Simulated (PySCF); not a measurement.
C5H3FO2 (charge −1, doublet)

Input

```
{"job": {"kind": "epr", "basis": "pcH-1"}, "charge": -1, "multiplicity": 2}
O     -0.774594    -2.408066    -0.251758
C     -0.414475    -1.196625    -0.129797
C     -1.286236    -0.071160    -0.165673
C     -0.860342     1.216883    -0.030532
O      0.506745     1.586595     0.162760
C      1.317141     0.483876     0.190925
F      2.619725     0.885638     0.375527
C      0.976927    -0.801086     0.066850
H     -2.346244    -0.234214    -0.307584
H     -1.480191     2.096752    -0.049573
H      1.746967    -1.555922     0.112891
```

Run with:

```sh
OMP_NUM_THREADS=1 python probes_run.py task.json out
```

Geometry: GFN2-xTB.

Method: PySCF, UKS B3LYP, pcH-1 on C F H O, non-relativistic, mean-field spin-orbit, GIAO.

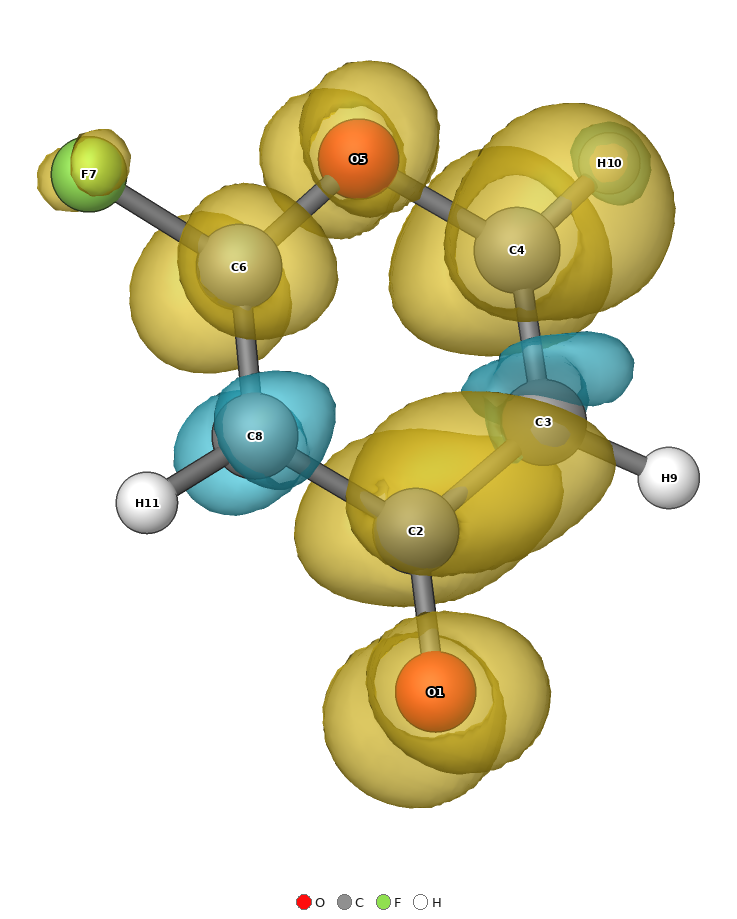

Figure 1. Isosurfaces of the spin density at +0.015 (yellow) and −0.015 e/Å³ (cyan), seen at a tilt.

Question: Describe the spin distribution.

Answer: The unpaired spin (1 electron) lies mostly on C4 (about 0.3), O1 (about 0.2), C2 (about 0.2), O5 (about 0.1) and C6 (about 0.1), in electrons by Hirshfeld's partition.

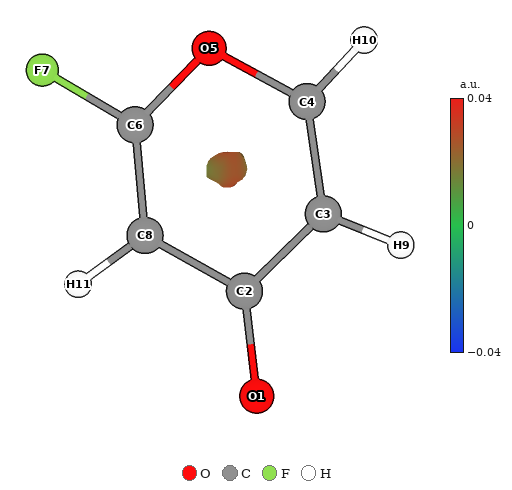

Figure 2. Non-covalent interaction (NCI) plot: the surface where the reduced density gradient is 0.5, for densities under 0.05 a.u., coloured by sign(λ₂)ρ; seen at a tilt.

Question: Which non-covalent interactions does the plot reveal?

Answer: Inside the ring or cage of C2, C3, C4, O5, C6 and C8: steric crowding (red).

Run time: the PySCF run behind this (11 atoms in its input) took 38 s on one thread of Intel Xeon Platinum 8581C, with a peak memory of 0.9 GiB. The host was shared with other jobs.
